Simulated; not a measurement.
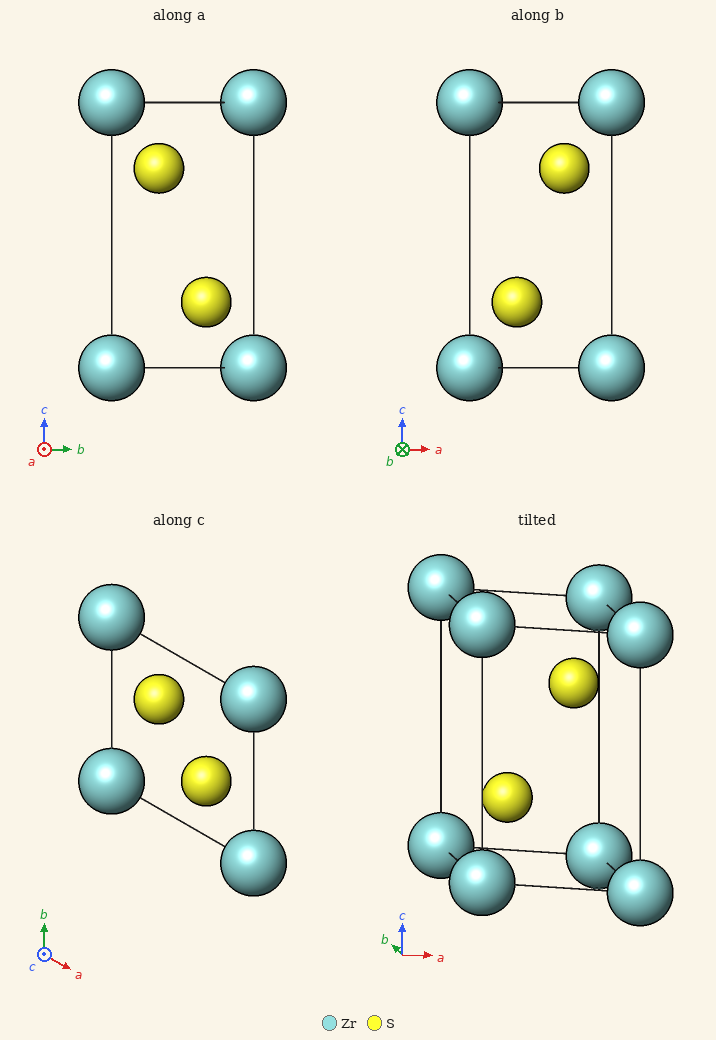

We look at a spheres-only model of the crystal along the a axis, along the b axis, along the c axis and slightly off an axis. Thin lines show the conventional unit cell, with boundary atoms drawn in all their periodic places.

Lattice parameters: a = 3.638 Å, b = 3.638 Å, c = 5.889 Å, α = 90.00°, β = 90.00°, γ = 120.00°. Put a along x and b in the xy plane.

Convert the drawing into a POSCAR file, with free fractional coordinates to two decimals.

Answer.
```
Zr S
1.0
     3.638    0.000    0.000
    -1.819    3.150    0.000
     0.000    0.000    5.889
Zr S
1 2
Direct
  0.00 0.00 0.00
  0.3333 0.6667 0.25
  0.6667 0.3333 0.75
```

The initial geometry was a structure type filled with these elements by a generator (whether the compound takes this form wasn't checked). The cell was then strained or its atoms displaced on purpose. The program was used for an electronic-structure calculation on it.

Cost: the HSE06 single point behind this (3 atoms in its input) took 2 min of wall time on 2 threads (processor not recorded). The program was a development build.
